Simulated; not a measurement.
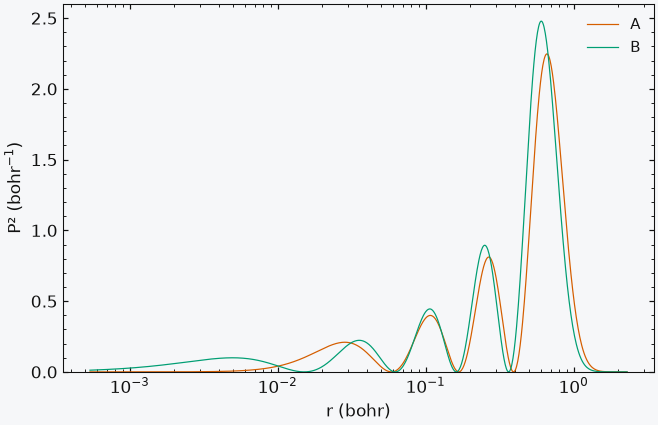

The neptunium ion Np²⁵⁺; electrons: [Xe] 4f14. All numbers are computed, not measured: scalar-relativistic Kohn-Sham, r2SCAN, spin-polarised, spherical densities, finite nucleus (the in-house radial solver).

```
Z 93
configuration [Xe] 4f14 6s0 5d0 6p0
relativity scalar-relativistic
functional r2scan,r2scan
spin polarised
nucleus finite rms 5.7436 fm
c 137.035999084
```

The plot shows the radial probability densities P² of 5p and 5s.

Question: Which curve belongs to which orbital?

Answer: A is 5p; B is 5s. 5s: outer maximum at 0.605 bohr, ⟨r⟩ = 0.620 bohr, 4 nodes, eigenvalue −891.0 eV; 5p: outer maximum at 0.660 bohr, ⟨r⟩ = 0.676 bohr, 3 nodes, eigenvalue −768.6 eV.

The run behind this took 0.33 s of wall time on one thread (processor not recorded).
